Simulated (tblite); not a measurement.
## Geometry relaxation of C3H11BrO3Si2

C3H11BrO3Si2, SMILES CCO[Si@@](Br)(OC)O[SiH3], computed with GFN2-xTB geometry optimisation, gas phase (tblite 0.8.0).

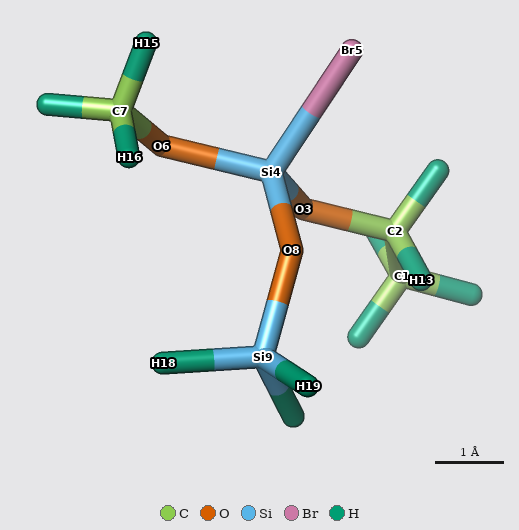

The starting structure (stick view, seen at a tilt; atoms are numbered from 1 in the order of the input). Bond lengths as drawn: Br–Si 2.21 Å, C–C 1.53 Å, C–H 1.08 to 1.12 Å, C–O 1.40 to 1.41 Å, H–Si 1.48 to 1.49 Å and O–Si 1.66 to 1.67 Å.

**Results in brief**

- outcome: converged
- total energy: −871.6723 eV
- hardware: 1 CPU thread, shared host
- wall time: 1.3 s
- peak memory: 0.22 GiB

**Input file**
```
{"job": {"xc": "GFN2-xTB", "basis": "xTB", "kind": "relax"}, "charge": 0, "multiplicity": 1}
C      3.001900    -1.185000    -1.267900
C      2.138800    -0.282800    -0.391400
O      0.985100     0.068900    -1.104500
Si    -0.261500     0.882500    -0.354400
Br     0.522400     2.758200     0.522200
O     -1.450200     1.237900    -1.452000
C     -2.596400     1.955700    -1.039800
O     -0.864900    -0.030400     0.887800
Si    -1.569900    -1.515200     1.100700
H      3.906200    -1.483200    -0.748000
H      2.434500    -2.083500    -1.553500
H      3.257400    -0.668200    -2.192700
H      1.883700    -0.829900     0.546100
H      2.724900     0.606300    -0.122500
H     -2.353500     2.992200    -0.759200
H     -3.114700     1.454600    -0.195300
H     -3.289700     1.996200    -1.878700
H     -2.833400    -1.594400     0.317400
H     -1.892900    -1.690100     2.542400
H     -0.632900    -2.579200     0.683200
```

The first line tells a small driver script what to run in tblite; the rest is the geometry in Å.

Launch command:
```bash
OMP_NUM_THREADS=1 python <driver script> task.json out
```

**Log**
```
step      E/eV     max force
  0    -871.30536    2.025
  1    -871.41416    0.744
  2    -871.46635    0.633
  3    -871.49393    0.471
  4    -871.51553    0.339
  5    -871.52640    0.316
  6    -871.54998    0.409
  7    -871.56684    0.385
  8    -871.57935    0.275
  9    -871.58637    0.210
 10    -871.59270    0.267
 11    -871.59890    0.266
 12    -871.60536    0.216
 13    -871.61049    0.128
 14    -871.61381    0.124
 15    -871.61591    0.124
 16    -871.61750    0.084
 17    -871.61879    0.094
 18    -871.61997    0.086
 19    -871.62113    0.102
 20    -871.62245    0.081
 21    -871.62415    0.100
 22    -871.62652    0.161
 23    -871.62963    0.201
 24    -871.63282    0.163
 25    -871.63539    0.143
 26    -871.63749    0.120
 27    -871.63940    0.145
 28    -871.64164    0.166
 29    -871.64425    0.134
 30    -871.64683    0.106
 31    -871.64913    0.116
 32    -871.65149    0.139
 33    -871.65388    0.132
 34    -871.65563    0.073
 35    -871.65675    0.076
 36    -871.65776    0.085
 37    -871.65895    0.114
 38    -871.66004    0.093
 39    -871.66071    0.043
 40    -871.66109    0.041
 41    -871.66141    0.057
 42    -871.66175    0.061
 43    -871.66201    0.037
 44    -871.66201    0.037
 45    -871.66211    0.026
 46    -871.66230    0.026
 47    -871.66237    0.029
 48    -871.66260    0.031
 49    -871.66277    0.040
 50    -871.66300    0.047
 51    -871.66325    0.044
 52    -871.66354    0.037
 53    -871.66378    0.028
 54    -871.66397    0.031
 55    -871.66416    0.035
 56    -871.66437    0.039
 57    -871.66458    0.031
 58    -871.66473    0.022
 59    -871.66482    0.024
 60    -871.66491    0.025
 61    -871.66502    0.024
 62    -871.66514    0.025
 63    -871.66524    0.022
 64    -871.66533    0.020
 65    -871.66541    0.023
 66    -871.66549    0.020
 67    -871.66556    0.020
 68    -871.66562    0.022
 69    -871.66568    0.018
 70    -871.66576    0.023
 71    -871.66589    0.031
 72    -871.66605    0.035
 73    -871.66621    0.031
 74    -871.66635    0.023
 75    -871.66649    0.028
 76    -871.66668    0.031
 77    -871.66690    0.037
 78    -871.66711    0.038
 79    -871.66731    0.033
 80    -871.66750    0.029
 81    -871.66767    0.029
 82    -871.66780    0.026
 83    -871.66788    0.023
 84    -871.66795    0.019
 85    -871.66803    0.021
 86    -871.66813    0.026
 87    -871.66825    0.034
 88    -871.66840    0.041
 89    -871.66857    0.041
 90    -871.66874    0.031
 91    -871.66891    0.030
 92    -871.66907    0.030
 93    -871.66919    0.030
 94    -871.66938    0.040
 95    -871.66958    0.050
 96    -871.66977    0.042
 97    -871.66991    0.022
 98    -871.67002    0.024
 99    -871.67009    0.031
100    -871.67018    0.033
101    -871.67031    0.025
102    -871.67046    0.028
103    -871.67057    0.029
104    -871.67070    0.028
105    -871.67083    0.026
106    -871.67094    0.022
107    -871.67101    0.017
108    -871.67105    0.011
109    -871.67106    0.010
110    -871.67108    0.010
111    -871.67111    0.013
112    -871.67114    0.013
113    -871.67116    0.011
114    -871.67118    0.009
115    -871.67120    0.009
116    -871.67122    0.009
117    -871.67124    0.009
118    -871.67126    0.013
119    -871.67128    0.014
120    -871.67131    0.015
121    -871.67135    0.015
122    -871.67139    0.015
123    -871.67145    0.021
124    -871.67151    0.025
125    -871.67158    0.023
126    -871.67164    0.016
127    -871.67170    0.016
128    -871.67176    0.019
129    -871.67182    0.017
130    -871.67187    0.014
131    -871.67192    0.017
132    -871.67198    0.016
133    -871.67204    0.020
134    -871.67209    0.017
135    -871.67213    0.011
136    -871.67216    0.012
137    -871.67218    0.011
138    -871.67221    0.013
139    -871.67223    0.010
140    -871.67224    0.011
141    -871.67225    0.007
142    -871.67226    0.006
143    -871.67227    0.005
144    -871.67227    0.004
```

**Trajectory as extended XYZ (Å, eV, eV/Å), 5 of the 12 frames kept, from step=0 to step=144**
```
20
Properties=species:S:1:pos:R:3:forces:R:3 step=0 energy=-871.30536
C     3.0019   -1.1850   -1.2679   -0.4030  -0.2760  -0.3460
C     2.1388   -0.2828   -0.3914    0.4540  -0.6010   0.2290
O     0.9851    0.0689   -1.1045   -1.5240   1.0970   0.7590
Si   -0.2615    0.8825   -0.3544    0.0300  -0.8930  -0.6140
Br    0.5224    2.7582    0.5222   -0.2610  -0.5340  -0.1000
O    -1.4502    1.2379   -1.4520    0.8490  -0.0480   1.1190
C    -2.5964    1.9557   -1.0398   -0.1790  -0.1270   0.1450
O    -0.8649   -0.0304    0.8878    0.0720   0.0280  -0.5440
Si   -1.5699   -1.5152    1.1007   -0.2010  -0.1040   0.0970
H     3.9062   -1.4832   -0.7480   -0.0230   0.0590   0.0300
H     2.4345   -2.0835   -1.5535    0.1920   0.2690   0.1860
H     3.2574   -0.6682   -2.1927    0.0580   0.0270   0.1290
H     1.8837   -0.8299    0.5461   -0.0410   0.3540  -0.4100
H     2.7249    0.6063   -0.1225   -0.2150   0.0560   0.0280
H    -2.3535    2.9922   -0.7592    0.0930  -0.3310   0.0420
H    -3.1147    1.4546   -0.1953    0.4060   0.2300  -0.3300
H    -3.2897    1.9962   -1.8787    0.0930  -0.1020  -0.1190
H    -2.8334   -1.5944    0.3174    0.4380   0.1610   0.1430
H    -1.8929   -1.6901    2.5424    0.2620   0.4060  -0.4440
H    -0.6329   -2.5792    0.6832   -0.0980   0.3290  -0.0010
20
Properties=species:S:1:pos:R:3:forces:R:3 step=39 energy=-871.66071
C     2.8737   -1.1549   -1.3909    0.0020  -0.0040   0.0030
C     2.1488   -0.2705   -0.3931   -0.0190   0.0020  -0.0030
O     1.0180    0.3065   -0.9981   -0.0130  -0.0030   0.0080
Si   -0.2276    0.9066   -0.1956   -0.0170   0.0230   0.0080
Br    0.3663    2.6035    1.0527   -0.0180  -0.0300  -0.0190
O    -1.2238    1.3590   -1.3649    0.0030   0.0040  -0.0260
C    -2.5078    1.8851   -1.1944    0.0220  -0.0150   0.0160
O    -0.8695   -0.1031    0.8858   -0.0160  -0.0040  -0.0140
Si   -1.5808   -1.5328    1.1999   -0.0010  -0.0050   0.0280
H     3.7989   -1.5144   -0.9499    0.0200   0.0100  -0.0140
H     2.2581   -2.0091   -1.6605   -0.0380   0.0180  -0.0100
H     3.0958   -0.5897   -2.2919    0.0210   0.0100   0.0140
H     1.8348   -0.8567    0.4781    0.0220  -0.0010   0.0240
H     2.8013    0.5392   -0.0437    0.0140  -0.0280  -0.0130
H    -2.4510    2.9300   -0.8780    0.0130  -0.0110  -0.0230
H    -3.0599    1.3219   -0.4395   -0.0280  -0.0170  -0.0040
H    -3.0231    1.8176   -2.1527    0.0190   0.0220   0.0280
H    -2.8256   -1.5906    0.4330    0.0270   0.0050   0.0020
H    -1.7773   -1.4438    2.6403   -0.0080   0.0050   0.0110
H    -0.6543   -2.5932    0.8033   -0.0070   0.0200  -0.0160
20
Properties=species:S:1:pos:R:3:forces:R:3 step=78 energy=-871.66711
C     2.8692   -1.1383   -1.4197    0.0010  -0.0040   0.0060
C     2.1617   -0.2768   -0.3886   -0.0030  -0.0010  -0.0020
O     1.0181    0.3032   -0.9628    0.0040   0.0110  -0.0140
Si   -0.2421    0.8911   -0.1762   -0.0030  -0.0190  -0.0080
Br    0.2971    2.6243    1.0421   -0.0030   0.0020   0.0050
O    -1.2277    1.3070   -1.3688   -0.0160  -0.0070   0.0160
C    -2.4952    1.8786   -1.2236    0.0080   0.0060   0.0000
O    -0.8796   -0.1084    0.9173   -0.0080  -0.0020  -0.0190
Si   -1.5841   -1.5372    1.2504    0.0100   0.0100   0.0080
H     3.7563   -1.5835   -0.9781    0.0090   0.0080   0.0090
H     2.2089   -1.9301   -1.7640   -0.0140   0.0120  -0.0030
H     3.1609   -0.5320   -2.2731   -0.0160   0.0020   0.0040
H     1.8694   -0.8773    0.4810    0.0050  -0.0080  -0.0060
H     2.8220    0.5276   -0.0419   -0.0050  -0.0080   0.0090
H    -2.4124    2.8954   -0.8304    0.0050  -0.0050  -0.0100
H    -3.1146    1.2904   -0.5413    0.0220  -0.0070  -0.0300
H    -2.9566    1.9055   -2.2105   -0.0050   0.0050   0.0260
H    -2.8313   -1.6078    0.4870    0.0350   0.0010   0.0140
H    -1.7773   -1.4329    2.6911    0.0000  -0.0060  -0.0100
H    -0.6477   -2.5883    0.8497   -0.0250   0.0100   0.0060
20
Properties=species:S:1:pos:R:3:forces:R:3 step=104 energy=-871.67070
C     2.8627   -1.1141   -1.4438   -0.0020  -0.0060   0.0000
C     2.1461   -0.2980   -0.3841    0.0000  -0.0010   0.0010
O     1.0512    0.3611   -0.9652    0.0110   0.0250  -0.0050
Si   -0.2458    0.8798   -0.1913   -0.0140  -0.0160  -0.0090
Br    0.1752    2.6520    1.0168   -0.0010   0.0090   0.0130
O    -1.2477    1.2419   -1.3866   -0.0080   0.0070  -0.0190
C    -2.4819    1.8840   -1.2592   -0.0060   0.0110   0.0040
O    -0.8153   -0.1586    0.9005   -0.0030  -0.0010   0.0150
Si   -1.5531   -1.5465    1.3158   -0.0090  -0.0070   0.0070
H     3.7237   -1.6105   -1.0058    0.0100   0.0030  -0.0050
H     2.1900   -1.8610   -1.8569   -0.0070  -0.0090  -0.0020
H     3.1915   -0.4620   -2.2485    0.0120  -0.0040   0.0030
H     1.7933   -0.9407    0.4307    0.0150  -0.0190   0.0000
H     2.8194    0.4553    0.0428   -0.0050   0.0010   0.0000
H    -2.3680    2.8427   -0.7472   -0.0040   0.0160   0.0050
H    -3.1808    1.2645   -0.6918    0.0040  -0.0010  -0.0090
H    -2.8717    2.0546   -2.2618    0.0010  -0.0150   0.0000
H    -2.8113   -1.6173    0.5740    0.0010  -0.0030   0.0000
H    -1.7295   -1.3767    2.7523    0.0080  -0.0020  -0.0010
H    -0.6532   -2.6399    0.9489   -0.0010   0.0110   0.0030
20
Properties=species:S:1:pos:R:3:forces:R:3 step=144 energy=-871.67227
C     2.8469   -1.0913   -1.4726    0.0010  -0.0010  -0.0010
C     2.1385   -0.3198   -0.3737   -0.0010   0.0000  -0.0010
O     1.0804    0.4179   -0.9275    0.0010   0.0010  -0.0010
Si   -0.2530    0.8854   -0.1831    0.0000  -0.0040   0.0000
Br    0.0899    2.6426    1.0737   -0.0020   0.0000  -0.0010
O    -1.2268    1.2565   -1.3992   -0.0010   0.0000   0.0030
C    -2.4648    1.8984   -1.3111    0.0000   0.0010  -0.0010
O    -0.8277   -0.1902    0.8671   -0.0010   0.0000   0.0010
Si   -1.5362   -1.5618    1.3732    0.0010   0.0020  -0.0010
H     3.6838   -1.6430   -1.0537    0.0000  -0.0010   0.0000
H     2.1574   -1.7877   -1.9429    0.0010   0.0010  -0.0010
H     3.2136   -0.4023   -2.2287    0.0000   0.0000   0.0010
H     1.7492   -1.0039    0.3892   -0.0010   0.0020   0.0020
H     2.8290    0.3791    0.1137    0.0000  -0.0010  -0.0010
H    -2.3724    2.8514   -0.7834    0.0020  -0.0010  -0.0010
H    -3.1850    1.2708   -0.7806    0.0020   0.0030   0.0000
H    -2.8146    2.0787   -2.3267   -0.0030   0.0000   0.0000
H    -2.8210   -1.6673    0.6833    0.0010   0.0000   0.0010
H    -1.6560   -1.3455    2.8095    0.0010  -0.0020   0.0000
H    -0.6364   -2.6573    1.0134    0.0000  -0.0020   0.0000
```

Hardware: one thread of Arm Neoverse V2. The machine was shared with other jobs.
